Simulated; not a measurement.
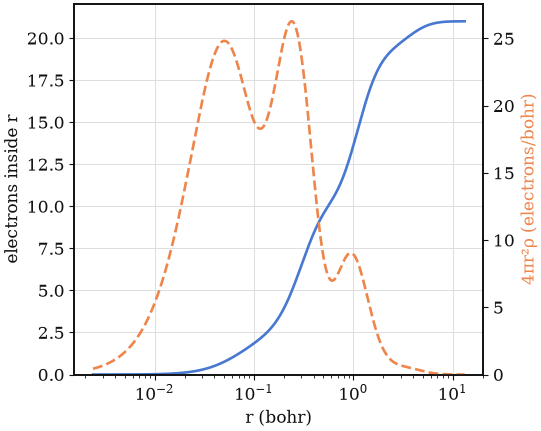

The neutral scandium atom in the configuration [Ar] 3d2 4s1. Method: scalar-relativistic Kohn-Sham, PBEsol, spin-unpolarised, spherical densities, point nucleus; computed with the in-house radial solver.

The plot shows the number of electrons inside radius r (solid) and the radial density 4πr²ρ (dashed).

> What does the plot show?

The count levels off at 21 electrons. Half of them lie within 0.626 bohr, 90 % within 2.14 bohr and 99 % within 5.77 bohr. The radial density has minima at 0.116 and 0.612 bohr, where the count stands at 2.2 and 10.4; these part the shells that the density resolves.

The run behind this took 0.13 s of wall time on one thread (processor not recorded).
